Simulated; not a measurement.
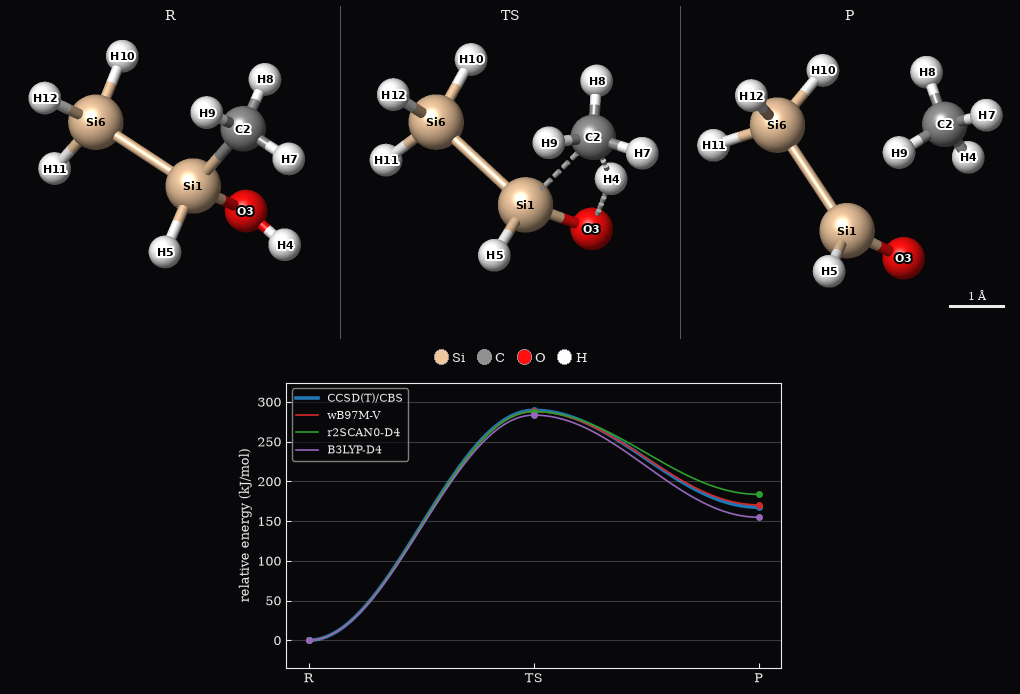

A reaction step of CH8OSi2, with its energy diagram. Style: ball-and-stick. Shown at a tilt. Dashed sticks mark bonds that form or break.

Stationary points at PBE0-D4/def2-TZVP, single-point energies with CCSD(T)/CBS, wB97M-V, r2SCAN0-D4, B3LYP-D4 (def2-TZVPP where no basis is named). The energies are electronic, without zero-point or thermal terms, and both ends are the minima reached downhill from the saddle, with any fragments still in contact. CCSD(T)/CBS stands for a frozen-core estimate: MP2 correlation extrapolated from def2-TZVPP and def2-QZVPP, CCSD(T) minus MP2 from the smaller set.

Q: Describe the step and its energetics.

A: Counted by bonded pieces, R holds CH₈OSi₂ and P holds CH₄ + Si₂H₄O. From R over the saddle to P, a bond forms: C2–H4 (3.24 → 1.33 → 1.09 Å). Bonds break: Si1–C2 (1.87 → 2.12 → 3.20 Å), O3–H4 (0.96 → 1.44 → 2.97 Å). The saddle has one imaginary mode, 1452i cm⁻¹. With CCSD(T)/CBS the barrier is 289.4 kJ/mol from R and 121.9 kJ/mol from P, and P lies 167.5 kJ/mol above R.

```csv
level,barrier from R (kJ/mol),barrier from P (kJ/mol),P less R (kJ/mol)
CCSD(T)/CBS,289.4,121.9,167.5
wB97M-V,288.0,117.6,170.4
r2SCAN0-D4,287.9,104.2,183.6
B3LYP-D4,283.4,128.6,154.8
```

Against CCSD(T)/CBS, wB97M-V comes closest on the barrier from R (−1.4 kJ/mol) and B3LYP-D4 misses most (−6.0 kJ/mol).

Wall time of the runs with 12 atoms in the input, where recorded: B3LYP-D4/def2-TZVPP (3 runs), 2.2 to 2.5 s each; r2SCAN0-D4/def2-TZVPP (3 runs), 4 to 4.3 s each; wB97M-V/def2-TZVPP (3 runs), 7.5 to 8 s each; PBE0-D4/def2-TZVP vibrational analysis (3 runs), 2 min each. They ran on 4 threads (processor not recorded). The times give a sense of scale, and aren't a controlled comparison. The program was a development build.
